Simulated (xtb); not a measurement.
# C2H6OSSi (SMILES C[Si]1(S)CO1): GFN2-xTB

Aim: a structure relaxation of C2H6OSSi. 

The results are computed with xtb 6.7.1.

1 further run of the same task is left out (set aside as unsound or not needed).

## 1. Starting point

C2H6OSSi: 11 atoms, total charge 0, spin state singlet. SMILES: `C[Si]1(S)CO1`. The shape comes from a force field and isn't a relaxed structure. This is one conformer, not always the lowest. The run starts from this shape.

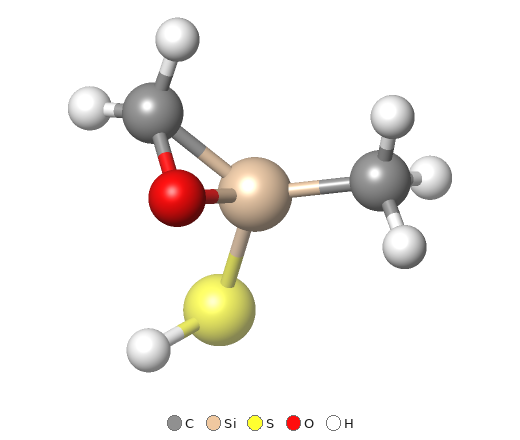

The structure, seen from a chosen angle (carbon grey, silicon light orange, sulfur yellow, oxygen red, hydrogen white).

## 2. A structure relaxation at GFN2-xTB

struc.sdf

```

     RDKit          3D

 11 11  0  0  0  0  0  0  0  0999 V2000
   -1.2663   -0.7179   -0.8427 C   0  0  0  0  0  0  0  0  0  0  0  0
    0.2415   -0.0999   -0.1560 Si  0  0  2  0  0  4  0  0  0  0  0  0
    1.8412    0.1641   -1.4769 S   0  0  0  0  0  0  0  0  0  0  0  0
    0.6132    0.2193    1.6117 C   0  0  0  0  0  0  0  0  0  0  0  0
    0.1227    1.2635    0.7450 O   0  0  0  0  0  0  0  0  0  0  0  0
   -1.1948   -1.5922   -1.4129 H   0  0  0  0  0  0  0  0  0  0  0  0
   -2.0396   -0.8582   -0.0766 H   0  0  0  0  0  0  0  0  0  0  0  0
   -1.7095    0.0733   -1.5536 H   0  0  0  0  0  0  0  0  0  0  0  0
    2.0796    1.4746   -1.1397 H   0  0  0  0  0  0  0  0  0  0  0  0
    1.5663    0.2080    1.9837 H   0  0  0  0  0  0  0  0  0  0  0  0
   -0.1889   -0.1916    2.3386 H   0  0  0  0  0  0  0  0  0  0  0  0
  2  1  1  0
  2  3  1  6
  4  2  1  0
  5  4  1  0
  5  2  1  0
  6  1  1  0
  7  1  1  0
  8  1  1  0
  9  3  1  0
 10  4  1  0
 11  4  1  0
M  END
$$$$
```

Run with:

```bash
$ xtb struc.sdf --json -o | tee run.log
```

What it wrote:

```text
* xtb version 6.7.1
[...]
          :  # basis functions                  38          :
[...]
          :  # electrons                        30          :
[...]
          :  Hamiltonian                  GFN2-xTB          :
[...]
          :  net charge                          0          :
          :  unpaired electrons                  0          :
[...]
   *** convergence criteria satisfied after 13 iterations ***
[...]
   *** GEOMETRY OPTIMIZATION CONVERGED AFTER 14 ITERATIONS ***
[...]
   *** convergence criteria satisfied after 3 iterations ***
[...]
         ::                     SUMMARY                     ::
         :::::::::::::::::::::::::::::::::::::::::::::::::::::
         :: total energy             -16.376762695735 Eh    ::
         :: gradient norm              0.000609988075 Eh/a0 ::
         :: HOMO-LUMO gap              4.642140226671 eV    ::
         ::.................................................::
         :: SCC energy               -16.530165967642 Eh    ::
         :: -> isotropic ES            0.047142855720 Eh    ::
         :: -> anisotropic ES         -0.000701614452 Eh    ::
         :: -> anisotropic XC          0.004848870299 Eh    ::
         :: -> dispersion             -0.006845822763 Eh    ::
         :: repulsion energy           0.153403271907 Eh    ::
         :: add. restraining           0.000000000000 Eh    ::
         :: total charge              -0.000000000000 e     ::
         :::::::::::::::::::::::::::::::::::::::::::::::::::::
[...]
        15        2.0000           -0.3839064             -10.4466 (HOMO)
        16                         -0.2133109              -5.8045 (LUMO)
[...]
     #   Z          covCN         q      C6AA      α(0)
     1   6 C        3.652    -0.190    24.580     7.120
     2  14 Si       3.403     0.570   104.725    20.134
     3  16 S        1.798    -0.348   156.235    21.038
     4   6 C        3.572    -0.044    22.188     6.851
     5   8 O        1.609    -0.400    20.872     6.166
     6   1 H        0.925     0.049     2.330     2.387
     7   1 H        0.925     0.052     2.296     2.369
     8   1 H        0.925     0.057     2.231     2.336
     9   1 H        0.923     0.177     1.225     1.731
    10   1 H        0.926     0.041     2.439     2.442
    11   1 H        0.926     0.035     2.510     2.478
[...]
molecular dipole:
                 x           y           z       tot (Debye)
 q only:       -0.233      -0.633       0.016
   full:       -0.520      -0.480       0.215       1.882
molecular quadrupole (traceless):
[...]
          | TOTAL ENERGY              -16.376762695735 Eh   |
          | GRADIENT NORM               0.000609988075 Eh/α |
          | HOMO-LUMO GAP               4.642140226671 eV   |
           -------------------------------------------------
[...]
```

Standard error:

```text
normal termination of xtb
```

Run time: 0.074 s. Hardware: 1 thread of AMD EPYC 9R45 (Zen 5), shared host.

The path in brief:

```
step  energy from the first frame kept (eV)
   0                                 0.0000
   1                                -0.5052
   2                                -0.5985
   3                                -0.6113
   4                                -0.6158
   5                                -0.6183
   6                                -0.6199
   7                                -0.6206
   8                                -0.6210
   9                                -0.6214
  10                                -0.6217
  11                                -0.6219
  12                                -0.6221
  13                                -0.6221
```

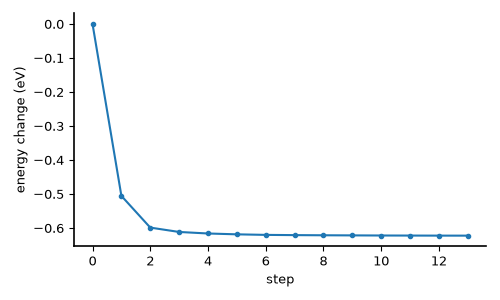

Energy along the run.

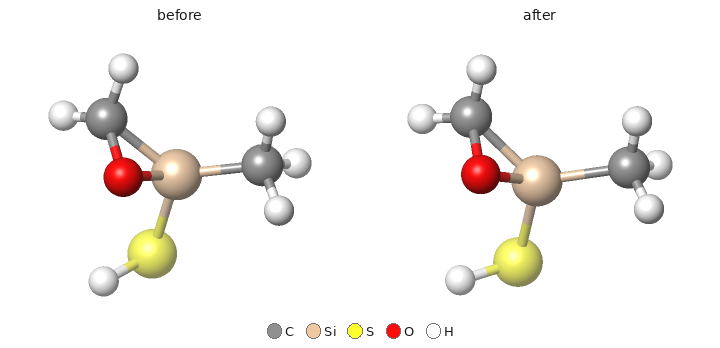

Before and after, at one scale.

After the run. Bond lengths: C1–Si2 1.882 Å, Si2–S3 2.146 Å, Si2–C4 1.845 Å, Si2–O5 1.647 Å, C4–O5 1.479 Å, C1–H6 1.084 Å, C1–H7 1.085 Å, C1–H8 1.086 Å, S3–H9 1.324 Å, C4–H10 1.081 Å, C4–H11 1.080 Å. Some angles: C1–Si2–S3 113.4°, C1–Si2–C4 124.3°, C1–Si2–O5 120.7°, S3–Si2–C4 119.4°, S3–Si2–O5 113.7°, C4–Si2–O5 49.7°, Si2–C4–O5 58.2°, Si2–O5–C4 72.1°, Si2–C1–H6 110.6°, Si2–C1–H7 111.0°.

## 3. What came out

Level: GFN2-xTB.

```
                      quantity          value
       total energy at the end   -16.37676 Eh
                 dipole moment         1.88 D
                   HOMO energy      -10.45 eV
                   LUMO energy       -5.80 eV
                 HOMO–LUMO gap        4.64 eV
             dispersion energy  -17.97 kJ/mol
mean polarisability (D4 model)     75.1 bohr³
```

At the final geometry: Bond lengths: C1–Si2 1.882 Å, Si2–S3 2.146 Å, Si2–C4 1.845 Å, Si2–O5 1.647 Å, C4–O5 1.479 Å, C1–H6 1.084 Å, C1–H7 1.085 Å, C1–H8 1.086 Å, S3–H9 1.324 Å, C4–H10 1.081 Å, C4–H11 1.080 Å. Some angles: C1–Si2–S3 113.4°, C1–Si2–C4 124.3°, C1–Si2–O5 120.7°, S3–Si2–C4 119.4°, S3–Si2–O5 113.7°, C4–Si2–O5 49.7°, Si2–C4–O5 58.2°, Si2–O5–C4 72.1°, Si2–C1–H6 110.6°, Si2–C1–H7 111.0°. The optimisation took 14 steps and changed the energy by -0.622 eV.
